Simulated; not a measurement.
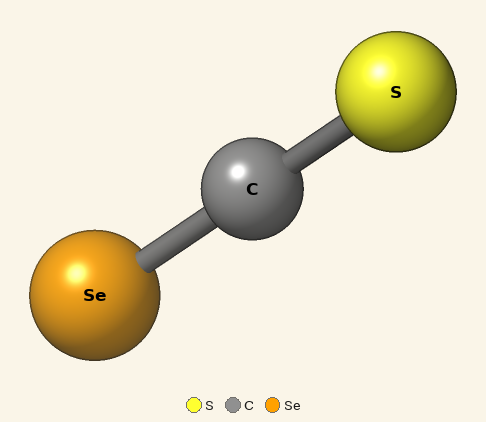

The picture shows the input geometry.

Input file:

```yaml
crystal:
  periodic: [false, false, false]
  atoms:
    - {symbol: S, position_ang: [1.136705, -1.013822, 0.501235]}
    - {symbol: C, position_ang: [0.031509, -0.052209, 0.011207]}
    - {symbol: Se, position_ang: [-1.179214, 1.001231, -0.525641]}
basis:
  gaussian: {orbitals: def2-SVP}
magnetization: {spin_polarized: true, initial_magnetization: 0}
hamiltonian: {xc: {name: revPBE}, dispersion: d4}
md: {timestep: 2 fs, n_steps: 20, ensemble: nvt_nose_hoover, temperature: 1500, initial_velocities: maxwell_boltzmann, seed: 795}
```

Command:

```sh
dft run in.yaml --threads 4 --pin off --events-out ev --progress --plain --max-ram 10444MiB
```

What the program printed (its end):

```
mean field -77202.15427359 eV, -2837.1268400548 hartree, gradient 3.1e-5 eV, S^2 0.000000; 0 other end points of the search recorded, 0 dependent functions left out
the calculation of the forces begins
reference -77202.15429714 eV, -2837.1268409202 hartree; 28, 28 occupied and 36, 36 virtual orbitals, 709 factors
md step    19: t =    38.00 fs  T =  1169.0 K  F+E_penalty+E_count = -77202.37318986 eV  E_kin = 0.151109 eV  conserved = -77202.22718276 eV  (28 SCF iters, 3 dispersion substeps)
these checks for a lower state are left out or cut short: starts, cluster_reference, orbital_swaps, neighbouring_geometries, increment
709 factors; their error is unknown
mean field -77202.15329976 eV, -2837.1268042672 hartree, gradient 3.0e-5 eV, S^2 0.000000; 0 other end points of the search recorded, 0 dependent functions left out
the calculation of the forces begins
reference -77202.15332326 eV, -2837.1268051307 hartree; 28, 28 occupied and 36, 36 virtual orbitals, 709 factors
709 factors; their error is unknown
mean field -77202.15329976 eV, -2837.1268042672 hartree, gradient 3.0e-5 eV, S^2 0.000000; 1 other end points of the search recorded, 0 dependent functions left out
the calculation of the forces begins
reference -77202.15332326 eV, -2837.1268051307 hartree; 28, 28 occupied and 36, 36 virtual orbitals, 709 factors
md step    20: t =    40.00 fs  T =  1182.6 K  F+E_penalty+E_count = -77202.37251784 eV  E_kin = 0.152865 eV  conserved = -77202.22591935 eV  (30 SCF iters, 3 dispersion substeps)
Total energy: -77202.37254134 eV, -2837.1348612466 hartree
Atom 0 at     1.177572    -1.028047     0.513262 Å, force    -1.493567     0.878656    -0.541984 eV/Å
Atom 1 at    -0.041421    -0.094368     0.009037 Å, force     2.481364    -1.552877     0.927039 eV/Å
Atom 2 at    -1.184713     1.013418    -0.530194 Å, force    -0.987797     0.674221    -0.385055 eV/Å
Dipole moment:    -0.073411     0.090688    -0.040212 e Å
```

The run converged.

Cost: a run of the calculation behind this (3 atoms in its input) took 7 s on 4 threads of AMD EPYC 9R14. The host was shared with other jobs. The program was a development build.
